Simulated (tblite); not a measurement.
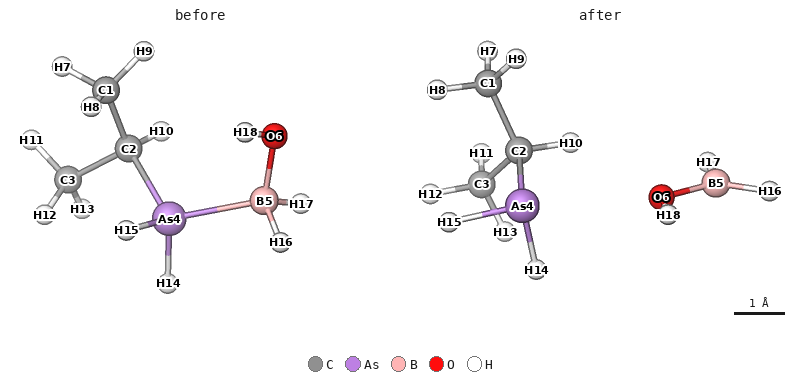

The structure of C$_{3}$H$_{12}$AsBO before (left) and after (right) a relaxation, at one scale.

The picture is a ball-and-stick view, seen at a tilt.

All numbers below come from GFN2-xTB geometry optimisation, gas phase in tblite. 

### Summarise the run.

H16 moves most after the best rigid fit: 2.22 Å. Largest moves by element: H 2.22 Å, As 1.43 Å, O 1.32 Å, B 1.19 Å, C 0.50 Å. Some distances before and after: As4–B5 2.023 → 4.038 Å, B5–O6 1.455 → 1.328 Å, As4–O6 2.939 → 2.822 Å, As4–H14 1.570 → 1.501 Å. Bonds break: As4–B5 (2.02 → 4.04 Å). Among the angles between lasting bonds that change: H14–As4–H15 108.6° → 89.0°, C2–As4–H15 109.3° → 93.8°, O6–B5–H16 107.8° → 122.1°. Among other motions, groups turn about C1–C2 by about 25°, C2–C3 by about 20°. After 252 geometry steps the energy has fallen by 1.811 eV. Cost: 2.6 s on 1 thread of Arm Neoverse N1, on a shared host.
